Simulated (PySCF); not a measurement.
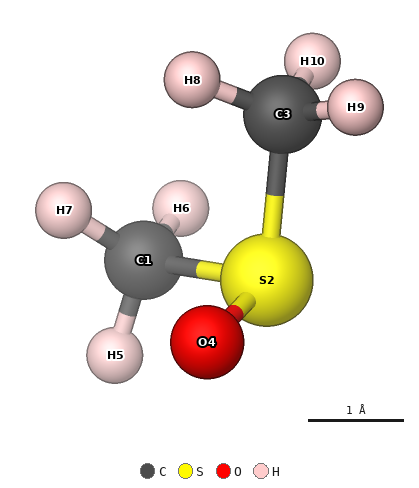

*The structure as given in the input (ball-and-stick view, seen at a tilt; atoms are numbered from 1 in the order of the input).*

**Run report: C2H6OS, NMR shielding calculation**

- system: C2H6OS, SMILES CS(C)=O
- method: GIAO WP04/pcSseg-2 NMR shielding, non-relativistic, IEF-PCM chloroform (PySCF 2.14.0)

The geometry comes from this level: PBE0-D3(BJ)/def2-TZVP. Figures and captions count atoms from 1; the log counts them from 0 in places.

The program's output
```
coarse grid: 8608 points
cycle   1  E = -560.4985946310  dE =  5.474e-01  |g| = 1.194e+00  |ddm| = 2.140e+00
cycle   2  E = -559.1472913224  dE =  1.351e+00  |g| = 2.667e+00  |ddm| = 4.005e+00
cycle   3  E = -560.7190613362  dE = -1.572e+00  |g| = 4.155e-01  |ddm| = 3.738e+00
cycle   4  E = -560.7528098059  dE = -3.375e-02  |g| = 1.839e-01  |ddm| = 3.606e-01
cycle   5  E = -560.7607024287  dE = -7.893e-03  |g| = 3.272e-02  |ddm| = 1.249e-01
cycle   6  E = -560.7608898859  dE = -1.875e-04  |g| = 8.194e-03  |ddm| = 3.197e-02
cycle   7  E = -560.7609043064  dE = -1.442e-05  |g| = 2.201e-03  |ddm| = 8.370e-03
cycle   8  E = -560.7609053360  dE = -1.030e-06  |g| = 2.261e-04  |ddm| = 1.695e-03
final grid: 77608 points
cycle   9  E = -560.7660194853  dE = -1.055e-04  |g| = 8.290e-03  |ddm| = 3.738e-02
cycle  10  E = -560.7659985175  dE =  2.097e-05  |g| = 1.261e-02  |ddm| = 1.200e-02
cycle  11  E = -560.7660339732  dE = -3.546e-05  |g| = 2.698e-03  |ddm| = 8.441e-03
cycle  12  E = -560.7660352532  dE = -1.280e-06  |g| = 4.164e-04  |ddm| = 1.732e-03
cycle  13  E = -560.7660352837  dE = -3.046e-08  |g| = 1.429e-04  |ddm| = 3.512e-04
cycle  14  E = -560.7660352880  dE = -4.289e-09  |g| = 2.736e-05  |ddm| = 1.307e-04
cycle  15  E = -560.7660352881  dE = -1.558e-10  |g| = 5.643e-06  |ddm| = 2.246e-05
```

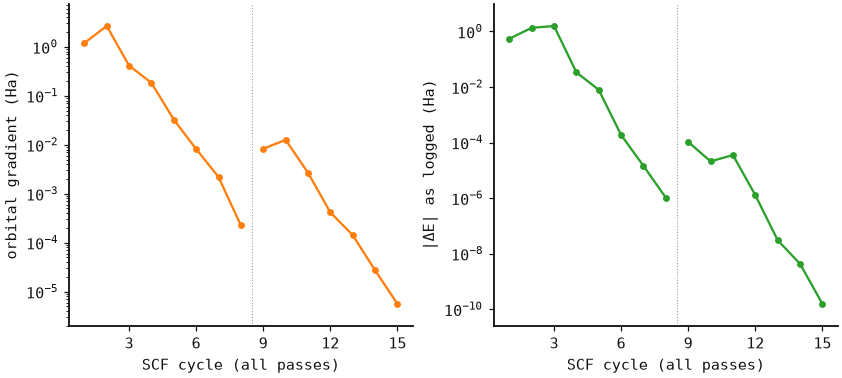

*Convergence of the self-consistent field: orbital gradient and size of the energy change against the SCF cycle. The dotted line marks the change from a coarse to the final integration grid.*

The first 8 cycles use a coarse grid, the final grid takes over at cycle 9, and the field converges after 15 cycles in all.

```
converged SCF energy = -560.7660352881

GIAO shielding tensors (ppm)
atom      isotropic    diamagn.    paramagn.     s11        s22        s33       span
  0 C      130.228     248.417    -118.189    102.002    117.984    170.699     68.697
  1 S      136.397    1053.985    -917.588    -23.988     16.199    416.981    440.968
  2 C      130.351     248.324    -117.973    102.454    117.862    170.735     68.281
  3 O      285.121     396.430    -111.310    141.776    280.415    433.171    291.395
  4 H       29.360      29.924      -0.564     26.567     27.571     33.942      7.374
  5 H       29.744      31.210      -1.466     26.304     27.771     35.158      8.854
  6 H       29.446      31.978      -2.532     26.857     29.035     32.445      5.589
  7 H       29.506      31.842      -2.336     26.971     28.993     32.555      5.585
  8 H       29.292      29.858      -0.566     26.413     27.546     33.918      7.505
  9 H       29.725      31.288      -1.563     26.185     27.906     35.084      8.898
```

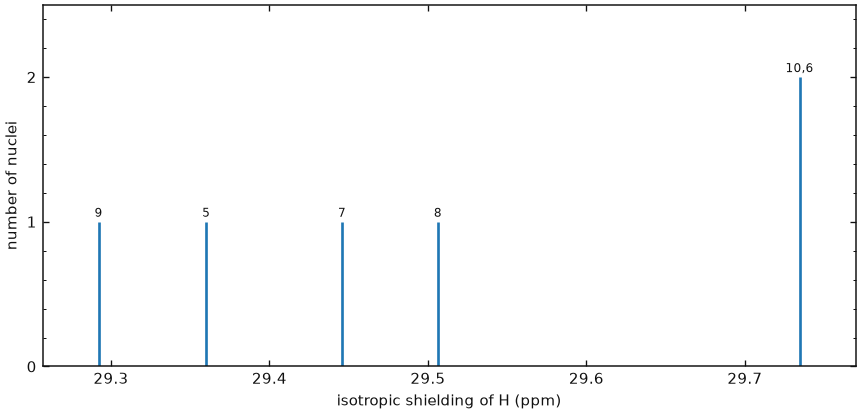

*Isotropic shieldings of the hydrogen nuclei in this fixed geometry, labelled by atom number; shielding grows to the right, so chemical shift grows to the left.*

The least shielded is H9 (29.3 ppm), the most shielded H6 (29.7 ppm).

The run was set up as follows.

Input file
```
{"job": {"kind": "nmr", "xc": "WP04", "basis": "pcSseg-2", "pop": false, "solvent": "chloroform"}, "charge": 0, "multiplicity": 1}
C     -0.629626     1.173826    -0.237260
S     -0.846939    -0.592327     0.028050
C      0.894051    -1.025317    -0.090586
O     -1.235564    -0.766281     1.446605
H     -1.609712     1.631691    -0.103308
H     -0.270420     1.356788    -1.251222
H      0.067560     1.565649     0.505205
H      1.441929    -0.500678     0.694564
H      0.967024    -2.101565     0.063351
H      1.275684    -0.767218    -1.079992
```

The first line tells a small driver script what to run in PySCF; the rest is the geometry in Å.

Command:
```bash
OMP_NUM_THREADS=2 python <driver script> task.json out
```

Results in brief

| quantity | value |
| --- | --- |
| outcome | converged |
| total energy | −560.766035 hartree |
| HOMO | −7.94 eV |
| LUMO | −0.96 eV |
| dipole moment | 5.17 D |
| isotropic shielding, C | 130.2 to 130.4 ppm |
| isotropic shielding, S | 136.4 ppm |
| isotropic shielding, O | 285.1 ppm |
| isotropic shielding, H | 29.3 to 29.7 ppm |
| hardware | 2 CPU threads, shared host |
| wall time | 54 s (CPU time 86 s) |
| peak memory | 1.5 GiB |

Hardware: 2 threads of Intel Xeon at 2.5 GHz. The machine was shared with other jobs.
